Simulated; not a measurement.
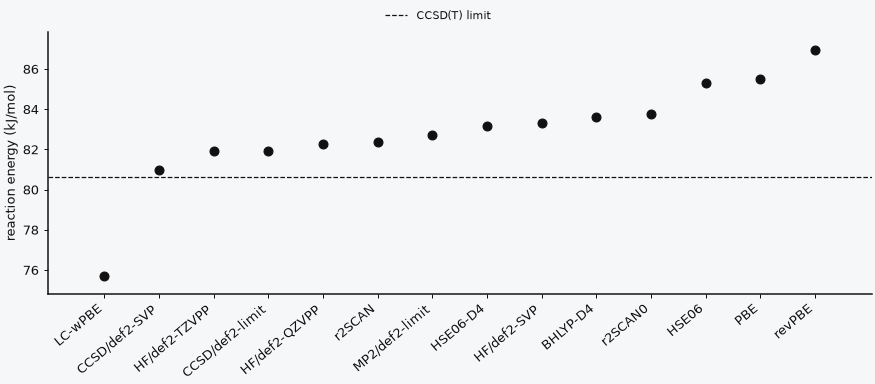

Electronic reaction energy of InGeH₄Cl ([Cl][InH][GeH3]) + CH₇NSi (CN[SiH3]) → CH₉GeNSi ([SiH3]N[CH2][GeH3]) + InH₂Cl ([Cl][InH2]) (SMILES in brackets) at several levels (functionals in def2-TZVPP unless a basis is named), isolated molecules at PBE0-D4 triple-zeta geometries, minima by their frequencies, no zero-point or thermal terms. The line is frozen-core CCSD(T) at the basis limit (MP2 extrapolated from triple and quadruple zeta, plus CCSD(T) less MP2 in a smaller set). No dispersion term is added to LC-wPBE, r2SCAN, r2SCAN0, HSE06, PBE and revPBE. The distance of CCSD/def2-SVP and HF/def2-SVP to the limit includes basis error. Core potentials past Kr. The limit lies 5.4 kJ/mol from CCSD(T)/def2-TZVPP, so the line itself is uncertain by a part of that.

Question: What range do the values span, the line included?

Answer: From 75.7 kJ/mol (LC-wPBE) to 86.9 kJ/mol (revPBE).

Question: What do zero-point energy and temperature add?

Answer: Zero-point change −10.3 kJ/mol; at 298.15 K and 1 bar the CCSD(T) limit plus thermal terms gives an enthalpy of reaction of 68.8 and a free energy of 76.4 kJ/mol (harmonic PBE0-D4 modes, ideal gas).

Note: no scalar relativity up to krypton; outer-core shells are correlated without core-valence functions, which makes the correlated values less sure; spin-orbit coupling is left out, and with In it can shift these values; one conformer of each flexible molecule.
